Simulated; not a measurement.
# Electron bands of 1T-CaBr₂ monolayer in an electric field

1T-CaBr₂ monolayer; a = 4.212 Å in the plane. A PBE calculation by the program (a plane-wave cutoff of 420 eV and 12 × 12 × 1 k-points). The field stands at right angles to the layer. Each panel has its zero at its own valence-band top.

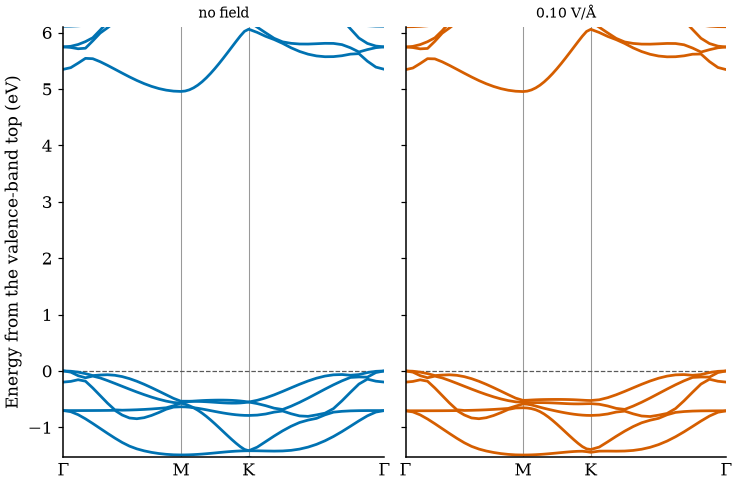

```
   field  gap on the path (eV)  smallest vertical gap (eV)  valence top  conduction bottom
no field                  4.96                        5.33            Γ                  M
0.10 V/Å                  4.95                        5.33            Γ                  M
```

The gap on this path changes by less than 0.01 eV. PBE as a rule gives too small a gap, so the measured one is probably larger. Spin–orbit coupling isn't included.

Wall times of the underlying runs (PBE-D3(BJ), CaBr2, 3 atoms, k-mesh 12×12×1, cutoff 420 eV), all on 2 threads of Intel Xeon 6975P-C (Granite Rapids), shared host:

| run | wall time |
| --- | --- |
| SCF, bands and DOS | 5.2 s |
| SCF and bands | 5.3 s |
